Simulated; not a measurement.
# Calculations on CH6F2Si2 and related structures

### Relaxation

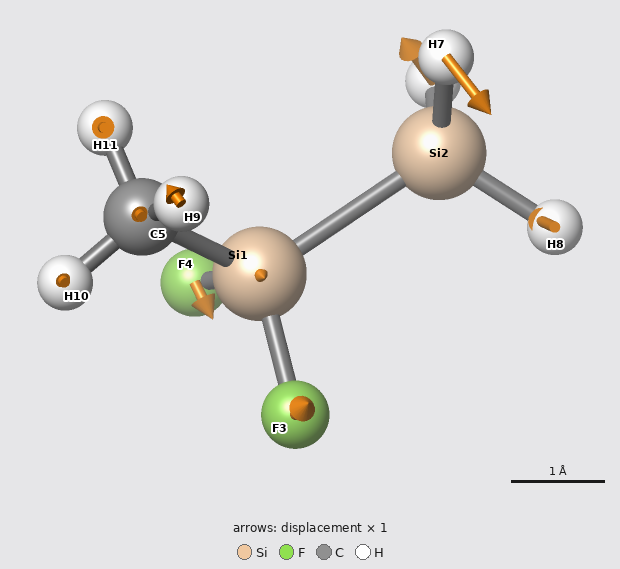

A relaxation of CH6F2Si2. The starting structure is drawn; orange arrows show the displacements, at their true length. The two geometries are superimposed by the best rigid fit.

Style: ball-and-stick. Shown at a tilt.



The calculation used an electronic-structure code, RKS PBE0-D4/def2-TZVP. Set-up: force threshold 0.005 eV/Å; at most 200 steps.

Atoms of which element are displaced furthest, and by how much?

Answer. Hydrogen: up to 0.83 Å, against 0.51 Å for fluorine.

Describe the change and its energy.

Answer. The largest moves after the best rigid fit, 0.83 Å, are those of H atoms. Largest moves by element: H 0.83 Å, F 0.51 Å, C 0.17 Å, Si 0.11 Å. Near-neighbour distances that change, for instance: H–Si 1.497 → 1.488 Å, F–Si 1.604 → 1.598 Å. Bond angles that change, for instance: H–Si–H 105.1° → 108.6°, Si–Si–H 113.1° → 110.5°, Si–Si–F 110.5° → 108.4°. Among other motions, groups turn about Si–Si by about 45°. Over 15 accepted moves (16 points after the start) the energy falls by 4.63 kJ/mol. The largest force component goes from 0.4 to 0.0016 eV/Å. The line search rejected the trial step at point 4 of the run, counted from 0.

### Relaxation

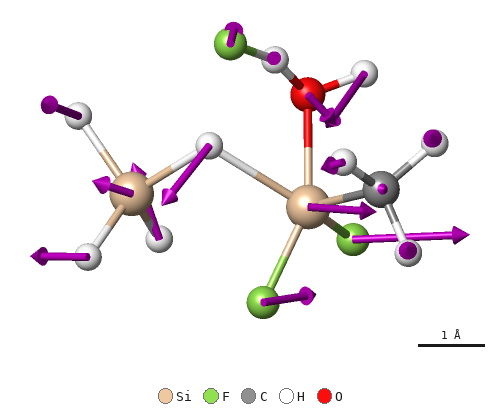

A relaxation of CH₉F₃OSi₂ (started from a transition state, displaced along its imaginary mode). The starting structure is drawn; purple arrows show the displacements, at their true length. The two geometries are superimposed by the best rigid fit.

The picture is a ball-and-stick view, seen at a tilt.

Computed with RKS PBE0-D4/def2-TZVP. Settings: force threshold 0.005 eV/Å; at most 200 steps.

**Describe the change and its energy.**

The energy falls by 2.646 eV in 31 accepted moves (32 points after the start). Largest force component: 1.5 eV/Å at the start, 0.0048 eV/Å at the end. The line search rejected the trial step at point 24 of the run, counted from 0. The atom that moves furthest after the best rigid fit is an F atom (1.84 Å). By element the largest moves are F 1.84 Å, H 1.40 Å, Si 1.07 Å, O 0.70 Å, C 0.14 Å. Near-neighbour distances that change, for instance: H–Si 1.830 → 3.555 Å, Si–Si 2.696 → 4.371 Å, H–O 1.084 → 1.683 Å, F–H 1.284 → 0.941 Å. Bonds break: H–O (1.08 → 1.68 Å). Among the angles between lasting bonds that change: F–Si–O 153.7° → 108.6°, F–Si–O 88.1° → 108.3°, H–Si–H 98.3° → 110.3°. Among other motions, groups turn about O–Si by about 115°.

### Reaction

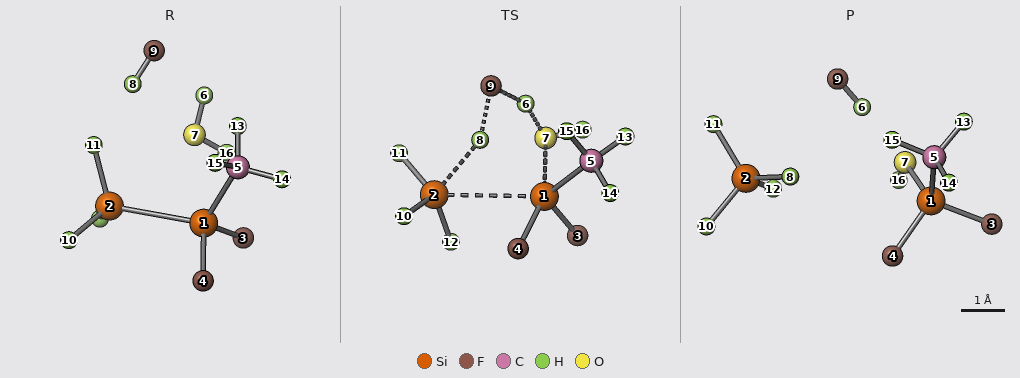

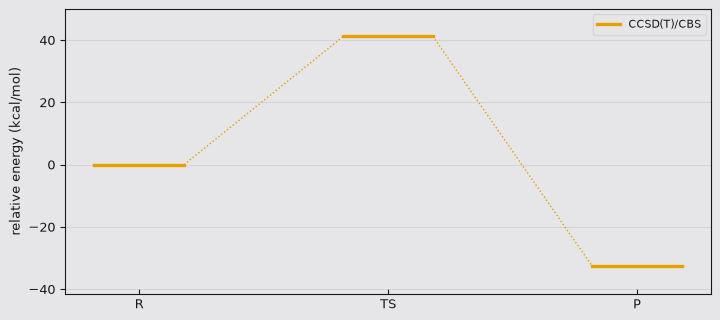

A reaction step of CH9F3OSi2, with its energy diagram. Style: ball-and-stick. Shown at a tilt. Dashed sticks mark bonds that form or break.

Stationary points at PBE0-D4/def2-TZVP, single-point energies with CCSD(T)/CBS (def2-TZVPP where no basis is named). The energies are electronic, without zero-point or thermal terms, and both ends are the minima reached downhill from the saddle, with any fragments still in contact. CCSD(T)/CBS stands for a frozen-core estimate: MP2 correlation extrapolated from def2-TZVPP and def2-QZVPP, CCSD(T) minus MP2 from the smaller set.

What happens, and what does it cost?

Counted by bonded pieces, R holds CH₆F₂Si₂ + HF + H₂O and P holds CH₄F₂OSi + HF + SiH₄. From R over the saddle to P, bonds form: Si1–O7 (3.00 → 1.90 → 1.64 Å), Si2–H8 (2.92 → 1.75 → 1.48 Å), H6–F9 (2.21 → 1.32 → 0.94 Å). Bonds break: Si1–Si2 (2.35 → 2.60 → 4.37 Å), H6–O7 (0.96 → 1.07 → 1.68 Å), H8–F9 (0.93 → 1.29 → 3.06 Å). The saddle has one imaginary mode, 1199i cm⁻¹. With CCSD(T)/CBS the barrier is 41.2 kcal/mol from R and 73.9 kcal/mol from P, and P lies 32.6 kcal/mol below R.

Wall times, where recorded: PBE0-D4/def2-TZVP relaxation (11 atoms), 24 s; PBE0-D4/def2-TZVP (16 atoms), 80 s; PBE0-D4/def2-TZVP vibrational analysis (3 runs, 16 atoms), 1.9 to 2.7 min each. They ran on one NVIDIA H100 GPU, with 4 threads of AMD EPYC 7R13. Launch command: `dft run in.yaml --threads 4 --pin off --events-out ev --progress --plain --max-ram 46080MiB --backend cuda --devices 0, --max-vram 37GiB`. Each time covers all that its run computed. The hosts and some GPUs were shared, so the times are rough. The program was a development build.
